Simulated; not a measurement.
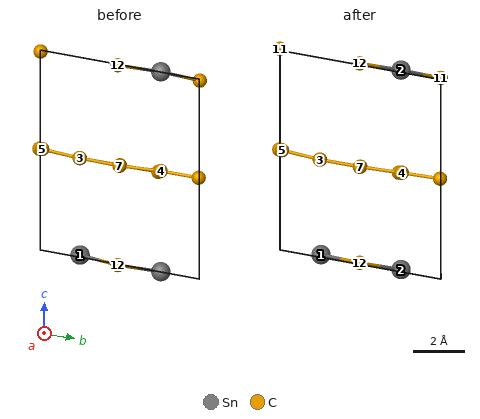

The structure of a crystal of SnC5 (a generated structure, set up in P1) (coarse preliminary run) before (left) and after (right) a relaxation, at one scale.

Style: ball-and-stick. Shown: the cell of the calculation, along the a axis.

These are results of an electronic-structure code, DFT PBE, scalar-relativistic, plane waves, PAW, not measurements. Set-up: plane-wave cutoff 420 eV; k-point mesh 8 × 4 × 8; occupations gaussian; smearing width 0.2 eV; no spin polarisation; cell and atoms relaxed; force threshold 0.025 eV/Å; at most 60 steps.

Summarise the run.

Answer. The run was cut off at its time limit before the relaxation converged, so the last structure is only a point on the way. Over 1 geometry step the energy falls by 23.5 meV per atom. Largest force component: 1.6 eV/Å at the start, 1.3 eV/Å at the end. Pressure: 0.22 GPa at the start and −0.16 GPa at the end. The largest move relative to the cell is that of a C atom, 0.13 Å along [0 −1 3]. Largest moves by element: C 0.13 Å, Sn 0.09 Å. Cell: a 3.282 → 3.253 Å (−0.9 %), b 6.394 → 6.454 Å (+0.9 %), c 7.998 → 7.980 Å (−0.2 %), γ 89.9° → 90.3°. Volume −0.2 %. Among the contacts that change: C–Sn 2.515 → 2.424 Å, C–Sn 2.346 → 2.400 Å, C–Sn 2.249 → 2.212 Å, C–Sn 2.198 → 2.231 Å. Among the angles between lasting bonds that change: C–Sn–C 173.4° → 177.8°, C–Sn–C 173.0° → 177.3°, Sn–C–Sn 170.0° → 173.7°. The space group stays P1 (No. 1). The run took 9.2 min on 1 thread of Arm Neoverse N1 (shared host), peak memory 0.91 GiB.
